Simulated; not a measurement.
## Molecular dynamics of TaNH$_{3}$Cl$_{4}$F (part 1 of 3)

- system: TaNH$_{3}$Cl$_{4}$F
- method: RHF/def2-SVP

It belongs to a series of runs on one base structure; here: dynamics from the highest image of the converged band. Figures and captions count atoms from 1; the log counts them from 0 in places.

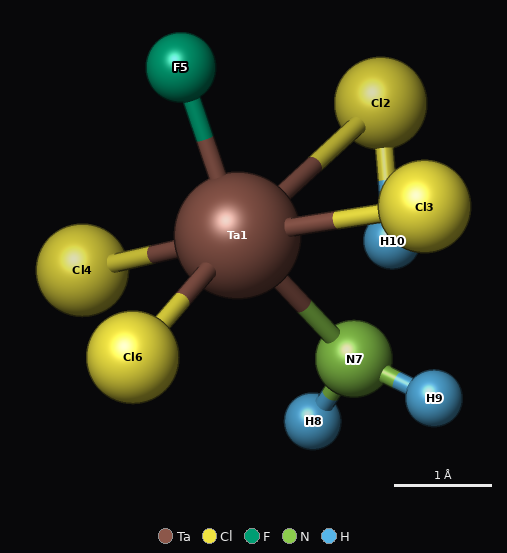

Figure 1. The structure as given in the input (ball-and-stick view, seen at a tilt; atoms are numbered from 1 in the order of the input). Sticks mark near contacts. Bond lengths as drawn: Cl–H 1.43 Å, Cl–Ta 2.29 to 2.88 Å, F–Ta 1.86 Å, H–N 1.01 Å and N–Ta 2.10 Å.

**Input file**
```yaml
crystal:
  periodic: [false, false, false]
  atoms:
    - { symbol: Ta, position_ang: [-0.198574, -0.395587, 0.268062] }
    - { symbol: Cl, position_ang: [2.582193, 0.367878, 0.327889] }
    - { symbol: Cl, position_ang: [-0.220012, 0.276555, 2.514886] }
    - { symbol: Cl, position_ang: [0.287628, -1.225802, -1.870686] }
    - { symbol: F, position_ang: [-0.357841, 1.35165, -0.348436] }
    - { symbol: Cl, position_ang: [-2.34266, -1.189342, 0.291372] }
    - { symbol: "N", position_ang: [1.072704, -1.920821, 0.937893] }
    - { symbol: H, position_ang: [1.242119, -2.725294, 0.356379] }
    - { symbol: H, position_ang: [1.06607, -2.189475, 1.908384] }
    - { symbol: H, position_ang: [2.170372, -0.946461, 0.729159] }
basis:
  gaussian: { orbitals: def2-SVP }
hamiltonian:
  xc: hf
md:
  timestep: 0.5
  n_steps: 200
  ensemble: nve
  temperature: 300.0
  initial_velocities: maxwell_boltzmann
  seed: 6496
```

Run on 4 threads of Arm Neoverse V1, 24 GiB of memory available, shared host.

Launch command:
```bash
dft run input.yaml --threads 4 --pin off --max-ram 5120MiB --backend cpu --events-out ev --progress --plain --runs-dir out
```

**Log**
```
Engine: dft, aarch64-unknown-linux-gnu
Functional definition: HF
  exchange = exact_x
  correlation = 0
1504 factors; integrals over basis functions are off by at most 5.2e-4 eV
mean field evaluation 1: about -55764.8285 eV, gradient 5.4e1 eV
mean field evaluation 2: about -55765.0419 eV, gradient 5.4e1 eV
mean field evaluation 4: about -55771.7411 eV, gradient 4.9e0 eV
mean field evaluation 8: about -55771.8333 eV, gradient 6.1e-1 eV
mean field -55771.83505030 eV, -2049.5771345908 hartree, gradient 6.7e-5 eV, S^2 0.000000; 0 other end points of the search recorded, 0 dependent functions left out
the calculation of the forces begins
reference -55771.83505030 eV, -2049.5771345908 hartree; 50, 50 occupied and 97, 97 virtual orbitals, 1504 factors
md step     0: t =     0.00 fs  T =   300.0 K  F+E_penalty+E_count = -55771.83505030 eV  E_kin = 0.310224 eV  conserved = -55771.52482630 eV  (40 SCF iters)
these checks for a lower state are left out or cut short: starts, cluster_reference, orbital_swaps, neighbouring_geometries, increment
1504 factors; integrals over basis functions are off by at most 5.3e-4 eV
mean field evaluation 16: about -55771.8294 eV, gradient 1.3e0 eV
mean field -55771.83347461 eV, -2049.5770766853 hartree, gradient 1.5e-5 eV, S^2 0.000000; 0 other end points of the search recorded, 0 dependent functions left out
the calculation of the forces begins
reference -55771.83347461 eV, -2049.5770766853 hartree; 50, 50 occupied and 97, 97 virtual orbitals, 1504 factors
md step     1: t =     0.50 fs  T =   298.5 K  F+E_penalty+E_count = -55771.83347461 eV  E_kin = 0.308668 eV  conserved = -55771.52480703 eV  (40 SCF iters)
[... from here on the SCF iterations and repeated set-up lines of each step are left out, up to the last step ...]
md step     2: t =     1.00 fs  T =   294.3 K  F+E_penalty+E_count = -55771.82914073 eV  E_kin = 0.304381 eV  conserved = -55771.52475965 eV  (41 SCF iters)
md step     3: t =     1.50 fs  T =   288.3 K  F+E_penalty+E_count = -55771.82278964 eV  E_kin = 0.298087 eV  conserved = -55771.52470301 eV  (41 SCF iters)
md step     4: t =     2.00 fs  T =   281.1 K  F+E_penalty+E_count = -55771.81531153 eV  E_kin = 0.290655 eV  conserved = -55771.52465683 eV  (41 SCF iters)
md step     5: t =     2.50 fs  T =   273.5 K  F+E_penalty+E_count = -55771.80743661 eV  E_kin = 0.282803 eV  conserved = -55771.52463401 eV  (41 SCF iters)
md step     6: t =     3.00 fs  T =   265.8 K  F+E_penalty+E_count = -55771.79953053 eV  E_kin = 0.274894 eV  conserved = -55771.52463614 eV  (41 SCF iters)
md step     7: t =     3.50 fs  T =   258.1 K  F+E_penalty+E_count = -55771.79156587 eV  E_kin = 0.266912 eV  conserved = -55771.52465426 eV  (41 SCF iters)
md step     8: t =     4.00 fs  T =   250.1 K  F+E_penalty+E_count = -55771.78327056 eV  E_kin = 0.258600 eV  conserved = -55771.52467098 eV  (41 SCF iters)
md step     9: t =     4.50 fs  T =   241.5 K  F+E_penalty+E_count = -55771.77439737 eV  E_kin = 0.249729 eV  conserved = -55771.52466879 eV  (40 SCF iters)
md step    10: t =     5.00 fs  T =   232.4 K  F+E_penalty+E_count = -55771.76499441 eV  E_kin = 0.240356 eV  conserved = -55771.52463846 eV  (41 SCF iters)
md step    11: t =     5.50 fs  T =   223.3 K  F+E_penalty+E_count = -55771.75554251 eV  E_kin = 0.230957 eV  conserved = -55771.52458599 eV  (41 SCF iters)
md step    12: t =     6.00 fs  T =   215.0 K  F+E_penalty+E_count = -55771.74686198 eV  E_kin = 0.222331 eV  conserved = -55771.52453133 eV  (40 SCF iters)
md step    13: t =     6.50 fs  T =   208.2 K  F+E_penalty+E_count = -55771.73980339 eV  E_kin = 0.215304 eV  conserved = -55771.52449903 eV  (40 SCF iters)
md step    14: t =     7.00 fs  T =   203.4 K  F+E_penalty+E_count = -55771.73486623 eV  E_kin = 0.210361 eV  conserved = -55771.52450545 eV  (41 SCF iters)
md step    15: t =     7.50 fs  T =   200.6 K  F+E_penalty+E_count = -55771.73195176 eV  E_kin = 0.207403 eV  conserved = -55771.52454833 eV  (42 SCF iters)
md step    16: t =     8.00 fs  T =   199.0 K  F+E_penalty+E_count = -55771.73039925 eV  E_kin = 0.205792 eV  conserved = -55771.52460765 eV  (42 SCF iters)
md step    17: t =     8.50 fs  T =   197.9 K  F+E_penalty+E_count = -55771.72929004 eV  E_kin = 0.204633 eV  conserved = -55771.52465737 eV  (42 SCF iters)
md step    18: t =     9.00 fs  T =   196.5 K  F+E_penalty+E_count = -55771.72785127 eV  E_kin = 0.203173 eV  conserved = -55771.52467802 eV  (41 SCF iters)
md step    19: t =     9.50 fs  T =   194.5 K  F+E_penalty+E_count = -55771.72575785 eV  E_kin = 0.201092 eV  conserved = -55771.52466544 eV  (41 SCF iters)
md step    20: t =    10.00 fs  T =   192.0 K  F+E_penalty+E_count = -55771.72320449 eV  E_kin = 0.198575 eV  conserved = -55771.52462934 eV  (40 SCF iters)
md step    21: t =    10.50 fs  T =   189.7 K  F+E_penalty+E_count = -55771.72075449 eV  E_kin = 0.196167 eV  conserved = -55771.52458767 eV  (41 SCF iters)
md step    22: t =    11.00 fs  T =   188.1 K  F+E_penalty+E_count = -55771.71906103 eV  E_kin = 0.194503 eV  conserved = -55771.52455822 eV  (41 SCF iters)
md step    23: t =    11.50 fs  T =   187.6 K  F+E_penalty+E_count = -55771.71859283 eV  E_kin = 0.194042 eV  conserved = -55771.52455064 eV  (41 SCF iters)
md step    24: t =    12.00 fs  T =   188.5 K  F+E_penalty+E_count = -55771.71947799 eV  E_kin = 0.194914 eV  conserved = -55771.52456397 eV  (41 SCF iters)
md step    25: t =    12.50 fs  T =   190.4 K  F+E_penalty+E_count = -55771.72152195 eV  E_kin = 0.196936 eV  conserved = -55771.52458615 eV  (40 SCF iters)
md step    26: t =    13.00 fs  T =   193.2 K  F+E_penalty+E_count = -55771.72439920 eV  E_kin = 0.199801 eV  conserved = -55771.52459822 eV  (40 SCF iters)
md step    27: t =    13.50 fs  T =   196.7 K  F+E_penalty+E_count = -55771.72795085 eV  E_kin = 0.203370 eV  conserved = -55771.52458104 eV  (40 SCF iters)
md step    28: t =    14.00 fs  T =   201.1 K  F+E_penalty+E_count = -55771.73247525 eV  E_kin = 0.207950 eV  conserved = -55771.52452563 eV  (41 SCF iters)
md step    29: t =    14.50 fs  T =   207.4 K  F+E_penalty+E_count = -55771.73887631 eV  E_kin = 0.214441 eV  conserved = -55771.52443506 eV  (41 SCF iters)
md step    30: t =    15.00 fs  T =   216.9 K  F+E_penalty+E_count = -55771.74860509 eV  E_kin = 0.224281 eV  conserved = -55771.52432447 eV  (41 SCF iters)
md step    31: t =    15.50 fs  T =   231.3 K  F+E_penalty+E_count = -55771.76342576 eV  E_kin = 0.239214 eV  conserved = -55771.52421139 eV  (41 SCF iters)
md step    32: t =    16.00 fs  T =   252.5 K  F+E_penalty+E_count = -55771.78515790 eV  E_kin = 0.261055 eV  conserved = -55771.52410324 eV  (41 SCF iters)
md step    33: t =    16.50 fs  T =   282.0 K  F+E_penalty+E_count = -55771.81557004 eV  E_kin = 0.291573 eV  conserved = -55771.52399714 eV  (40 SCF iters)
md step    34: t =    17.00 fs  T =   321.6 K  F+E_penalty+E_count = -55771.85645152 eV  E_kin = 0.332557 eV  conserved = -55771.52389478 eV  (41 SCF iters)
md step    35: t =    17.50 fs  T =   373.1 K  F+E_penalty+E_count = -55771.90963681 eV  E_kin = 0.385797 eV  conserved = -55771.52383968 eV  (41 SCF iters)
md step    36: t =    18.00 fs  T =   437.6 K  F+E_penalty+E_count = -55771.97645557 eV  E_kin = 0.452488 eV  conserved = -55771.52396765 eV  (41 SCF iters)
md step    37: t =    18.50 fs  T =   513.8 K  F+E_penalty+E_count = -55772.05589201 eV  E_kin = 0.531341 eV  conserved = -55771.52455151 eV  (40 SCF iters)
md step    38: t =    19.00 fs  T =   594.7 K  F+E_penalty+E_count = -55772.14089605 eV  E_kin = 0.614925 eV  conserved = -55771.52597141 eV  (40 SCF iters)
md step    39: t =    19.50 fs  T =   662.5 K  F+E_penalty+E_count = -55772.21353301 eV  E_kin = 0.685089 eV  conserved = -55771.52844402 eV  (40 SCF iters)
md step    40: t =    20.00 fs  T =   688.5 K  F+E_penalty+E_count = -55772.24331058 eV  E_kin = 0.712007 eV  conserved = -55771.53130331 eV  (41 SCF iters)
md step    41: t =    20.50 fs  T =   644.9 K  F+E_penalty+E_count = -55772.19902713 eV  E_kin = 0.666872 eV  conserved = -55771.53215532 eV  (40 SCF iters)
md step    42: t =    21.00 fs  T =   537.5 K  F+E_penalty+E_count = -55772.08380703 eV  E_kin = 0.555838 eV  conserved = -55771.52796903 eV  (40 SCF iters)
md step    43: t =    21.50 fs  T =   437.0 K  F+E_penalty+E_count = -55771.97226271 eV  E_kin = 0.451893 eV  conserved = -55771.52037011 eV  (41 SCF iters)
md step    44: t =    22.00 fs  T =   444.7 K  F+E_penalty+E_count = -55771.97777842 eV  E_kin = 0.459830 eV  conserved = -55771.51794821 eV  (41 SCF iters)
md step    45: t =    22.50 fs  T =   589.4 K  F+E_penalty+E_count = -55772.13400708 eV  E_kin = 0.609518 eV  conserved = -55771.52448859 eV  (41 SCF iters)
md step    46: t =    23.00 fs  T =   787.4 K  F+E_penalty+E_count = -55772.34643653 eV  E_kin = 0.814206 eV  conserved = -55771.53223045 eV  (41 SCF iters)
md step    47: t =    23.50 fs  T =   929.2 K  F+E_penalty+E_count = -55772.49541299 eV  E_kin = 0.960819 eV  conserved = -55771.53459392 eV  (41 SCF iters)
md step    48: t =    24.00 fs  T =   967.3 K  F+E_penalty+E_count = -55772.53282229 eV  E_kin = 1.000281 eV  conserved = -55771.53254145 eV  (41 SCF iters)
md step    49: t =    24.50 fs  T =   917.4 K  F+E_penalty+E_count = -55772.47799747 eV  E_kin = 0.948700 eV  conserved = -55771.52929794 eV  (41 SCF iters)
md step    50: t =    25.00 fs  T =   819.3 K  F+E_penalty+E_count = -55772.37380185 eV  E_kin = 0.847173 eV  conserved = -55771.52662845 eV  (41 SCF iters)
md step    51: t =    25.50 fs  T =   709.6 K  F+E_penalty+E_count = -55772.25868735 eV  E_kin = 0.733830 eV  conserved = -55771.52485715 eV  (40 SCF iters)
md step    52: t =    26.00 fs  T =   614.8 K  F+E_penalty+E_count = -55772.15953459 eV  E_kin = 0.635785 eV  conserved = -55771.52374918 eV  (41 SCF iters)
md step    53: t =    26.50 fs  T =   551.9 K  F+E_penalty+E_count = -55772.09379069 eV  E_kin = 0.570755 eV  conserved = -55771.52303561 eV  (41 SCF iters)
md step    54: t =    27.00 fs  T =   532.2 K  F+E_penalty+E_count = -55772.07289953 eV  E_kin = 0.550313 eV  conserved = -55771.52258612 eV  (42 SCF iters)
md step    55: t =    27.50 fs  T =   562.4 K  F+E_penalty+E_count = -55772.10403151 eV  E_kin = 0.581599 eV  conserved = -55771.52243254 eV  (40 SCF iters)
md step    56: t =    28.00 fs  T =   644.8 K  F+E_penalty+E_count = -55772.18952250 eV  E_kin = 0.666759 eV  conserved = -55771.52276394 eV  (41 SCF iters)
md step    57: t =    28.50 fs  T =   773.8 K  F+E_penalty+E_count = -55772.32405747 eV  E_kin = 0.800133 eV  conserved = -55771.52392446 eV  (41 SCF iters)
md step    58: t =    29.00 fs  T =   931.7 K  F+E_penalty+E_count = -55772.48977157 eV  E_kin = 0.963402 eV  conserved = -55771.52636947 eV  (41 SCF iters)
md step    59: t =    29.50 fs  T =  1083.1 K  F+E_penalty+E_count = -55772.65036735 eV  E_kin = 1.119971 eV  conserved = -55771.53039653 eV  (41 SCF iters)
md step    60: t =    30.00 fs  T =  1173.8 K  F+E_penalty+E_count = -55772.74907597 eV  E_kin = 1.213796 eV  conserved = -55771.53527973 eV  (41 SCF iters)
md step    61: t =    30.50 fs  T =  1147.0 K  F+E_penalty+E_count = -55772.72382501 eV  E_kin = 1.186067 eV  conserved = -55771.53775848 eV  (41 SCF iters)
md step    62: t =    31.00 fs  T =   992.3 K  F+E_penalty+E_count = -55772.55861751 eV  E_kin = 1.026161 eV  conserved = -55771.53245683 eV  (41 SCF iters)
md step    63: t =    31.50 fs  T =   806.2 K  F+E_penalty+E_count = -55772.35372642 eV  E_kin = 0.833688 eV  conserved = -55771.52003841 eV  (41 SCF iters)
md step    64: t =    32.00 fs  T =   756.3 K  F+E_penalty+E_count = -55772.29668389 eV  E_kin = 0.782039 eV  conserved = -55771.51464478 eV  (41 SCF iters)
md step    65: t =    32.50 fs  T =   908.5 K  F+E_penalty+E_count = -55772.46365485 eV  E_kin = 0.939423 eV  conserved = -55771.52423174 eV  (40 SCF iters)
md step    66: t =    33.00 fs  T =  1142.8 K  F+E_penalty+E_count = -55772.71723476 eV  E_kin = 1.181766 eV  conserved = -55771.53546873 eV  (41 SCF iters)
md step    67: t =    33.50 fs  T =  1298.8 K  F+E_penalty+E_count = -55772.88090626 eV  E_kin = 1.343041 eV  conserved = -55771.53786504 eV  (40 SCF iters)
md step    68: t =    34.00 fs  T =  1317.0 K  F+E_penalty+E_count = -55772.89605382 eV  E_kin = 1.361934 eV  conserved = -55771.53412016 eV  (40 SCF iters)
md step    69: t =    34.50 fs  T =  1229.9 K  F+E_penalty+E_count = -55772.80123824 eV  E_kin = 1.271815 eV  conserved = -55771.52942371 eV  (39 SCF iters)
md step    70: t =    35.00 fs  T =  1096.1 K  F+E_penalty+E_count = -55772.65949024 eV  E_kin = 1.133477 eV  conserved = -55771.52601364 eV  (41 SCF iters)
md step    71: t =    35.50 fs  T =   963.8 K  F+E_penalty+E_count = -55772.52065213 eV  E_kin = 0.996647 eV  conserved = -55771.52400477 eV  (40 SCF iters)
md step    72: t =    36.00 fs  T =   863.4 K  F+E_penalty+E_count = -55772.41572265 eV  E_kin = 0.892820 eV  conserved = -55771.52290296 eV  (41 SCF iters)
md step    73: t =    36.50 fs  T =   812.3 K  F+E_penalty+E_count = -55772.36233072 eV  E_kin = 0.840016 eV  conserved = -55771.52231469 eV  (41 SCF iters)
md step    74: t =    37.00 fs  T =   819.9 K  F+E_penalty+E_count = -55772.36994037 eV  E_kin = 0.847819 eV  conserved = -55771.52212186 eV  (41 SCF iters)
md step    75: t =    37.50 fs  T =   888.7 K  F+E_penalty+E_count = -55772.44142989 eV  E_kin = 0.918963 eV  conserved = -55771.52246739 eV  (41 SCF iters)
md step    76: t =    38.00 fs  T =  1012.7 K  F+E_penalty+E_count = -55772.57096756 eV  E_kin = 1.047262 eV  conserved = -55771.52370572 eV  (41 SCF iters)
md step    77: t =    38.50 fs  T =  1172.7 K  F+E_penalty+E_count = -55772.73899291 eV  E_kin = 1.212676 eV  conserved = -55771.52631726 eV  (40 SCF iters)
md step    78: t =    39.00 fs  T =  1330.1 K  F+E_penalty+E_count = -55772.90604676 eV  E_kin = 1.375444 eV  conserved = -55771.53060229 eV  (40 SCF iters)
md step    79: t =    39.50 fs  T =  1426.5 K  F+E_penalty+E_count = -55773.01090720 eV  E_kin = 1.475150 eV  conserved = -55771.53575695 eV  (40 SCF iters)
md step    80: t =    40.00 fs  T =  1401.2 K  F+E_penalty+E_count = -55772.98728266 eV  E_kin = 1.448987 eV  conserved = -55771.53829526 eV  (40 SCF iters)
md step    81: t =    40.50 fs  T =  1243.7 K  F+E_penalty+E_count = -55772.81867186 eV  E_kin = 1.286042 eV  conserved = -55771.53263017 eV  (40 SCF iters)
md step    82: t =    41.00 fs  T =  1055.0 K  F+E_penalty+E_count = -55772.61084934 eV  E_kin = 1.091005 eV  conserved = -55771.51984465 eV  (41 SCF iters)
md step    83: t =    41.50 fs  T =  1007.1 K  F+E_penalty+E_count = -55772.55620171 eV  E_kin = 1.041380 eV  conserved = -55771.51482159 eV  (41 SCF iters)
md step    84: t =    42.00 fs  T =  1161.6 K  F+E_penalty+E_count = -55772.72598735 eV  E_kin = 1.201170 eV  conserved = -55771.52481773 eV  (40 SCF iters)
md step    85: t =    42.50 fs  T =  1393.9 K  F+E_penalty+E_count = -55772.97710559 eV  E_kin = 1.441423 eV  conserved = -55771.53568245 eV  (41 SCF iters)
md step    86: t =    43.00 fs  T =  1547.0 K  F+E_penalty+E_count = -55773.13729722 eV  E_kin = 1.599687 eV  conserved = -55771.53761020 eV  (40 SCF iters)
md step    87: t =    43.50 fs  T =  1567.0 K  F+E_penalty+E_count = -55773.15430358 eV  E_kin = 1.620404 eV  conserved = -55771.53389916 eV  (39 SCF iters)
md step    88: t =    44.00 fs  T =  1486.4 K  F+E_penalty+E_count = -55773.06658624 eV  E_kin = 1.537022 eV  conserved = -55771.52956419 eV  (41 SCF iters)
```

Time and hardware: the run behind this (10 atoms in its input) took 7.7 min (wall time) on 4 threads of Arm Neoverse V1. The machine was shared with other jobs. The program was a development build.
